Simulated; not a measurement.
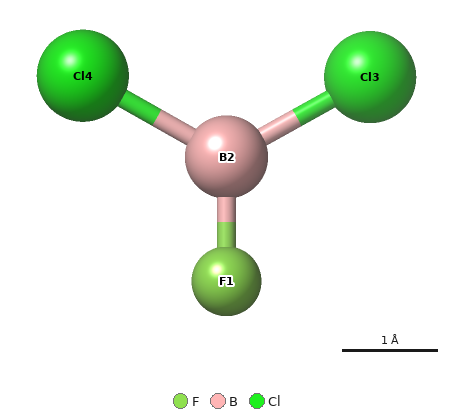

Fig. 1: The structure as given in the input (ball-and-stick view, seen on its broad side; atoms are numbered from 1 in the order of the input).

## Run report: BCl$_{2}$F, single-point calculation

BCl$_{2}$F, computed with CASSCF/def2-SVP, RHF.

The geometry comes from this level: PBE0-D4/def2-TZVP.

Output:
```
Functional definition: HF
  name "HF"
  exchange = exact_x
  correlation = 0
590 factors; integrals over basis functions are off by at most 8.6e-4 eV
mean field evaluation 1: about -28376.6097 eV, gradient 2.6e1 eV
mean field evaluation 2: about -28376.6655 eV, gradient 2.7e1 eV
mean field evaluation 4: about -28378.2716 eV, gradient 1.9e0 eV
mean field evaluation 8: about -28378.2915 eV, gradient 1.3e-1 eV
mean field -28378.29154530 eV, -1042.8829787928 hartree, gradient 1.6e-6 eV, S^2 0.000000; 0 other end points of the search recorded, 0 dependent functions left out
reference -28378.29154530 eV, -1042.8829787928 hartree; 24, 24 occupied and 40, 40 virtual orbitals, 590 factors
state -28379.38585549 eV, -1042.9231939506 hartree
the orbitals are reached from a further start. From the first start the search ends at -28379.01888207 eV, -1042.9097079262 hartree
Total energy: -28379.38585549 eV, -1042.9231939506 hartree
```

This output came from the following input.

Input file:
```yaml
crystal:
  periodic: [false, false, false]
  atoms:
    - symbol: F
      position_ang: [0.114370, -1.165320, -0.781190]
    - symbol: B
      position_ang: [0.007910, -0.080610, -0.054040]
    - symbol: Cl
      position_ang: [-1.549540, 0.373780, 0.571420]
    - symbol: Cl
      position_ang: [1.427260, 0.872140, 0.263810]
basis:
  gaussian:
    orbitals: def2-SVP
correlation:
  active_space:
    window: {electrons: 4, orbitals: 5}
    states: [{multiplicity: 1, weights: [1]}]
```

Command:
```bash
dft run run.yaml --threads 1 --pin off --max-ram 3480MiB --events-out events.jsonl --progress --plain --runs-dir runs
```

Key numbers:

```json
{"quantity": "outcome", "value": "converged"}
{"quantity": "total energy", "value": "−1042.923194 hartree"}
{"quantity": "SCF energy", "value": "−1042.882979 hartree"}
{"quantity": "CASSCF energy", "value": "−1042.923194 hartree"}
{"quantity": "correlation energy", "value": "−0.040215 hartree"}
{"quantity": "basis functions", "value": "64"}
{"quantity": "SCF solution under orbital rotations", "value": "stable"}
{"quantity": "hardware", "value": "1 thread of Arm Neoverse V1, 24 GiB of memory available, shared host"}
{"quantity": "wall time", "value": "6 s"}
{"quantity": "peak memory", "value": "0.13 GiB"}
```
